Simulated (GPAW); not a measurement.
# Ti chain with a Ge atom on top of one atom: one junction, four ways to compute it

The conductance of a Ti chain with a Ge atom on top of one atom at zero bias, for electrons of each energy, on one geometry (GPAW), by PBE and DZP basis; PBE and SZP basis; PBE and SZ basis; revPBE and DZP basis. SZ, SZP and DZP are atomic-orbital bases of growing size. The atoms stand where they were built, without relaxation. Both spins are treated alike.

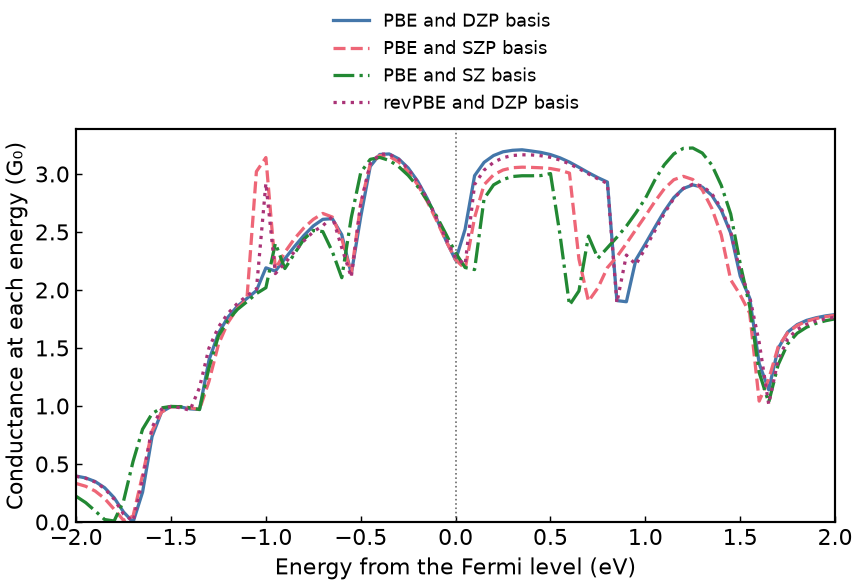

| run | conductance at the Fermi level (G₀ = 2e²/h) |
| --- | --- |
| PBE and DZP basis | 2.26 |
| PBE and SZP basis | 2.26 |
| PBE and SZ basis | 2.32 |
| revPBE and DZP basis | 2.28 |

At the Fermi level the conductances lie within 3 % of each other. The largest difference from the first one anywhere in the window is 1.2 G₀. Peaks and dips narrower than the step between energies can be missed or misdrawn.

Wall times in the study that this comes from, which may hold more runs than are used here (GPAW, transmission, Ti15Ge, 16 atoms, k-mesh 1×1×3, transverse mesh 1×1), all on 1 thread of Arm Neoverse V1, shared host:

| level | basis | wall time |
| --- | --- | --- |
| PBE, LCAO | dzp | 4.2 min |
| PBE, LCAO | szp(dzp) | 2.4 min |
| PBE, LCAO | sz(dzp) | 99 s |
| revPBE, LCAO | dzp | 4.2 min |
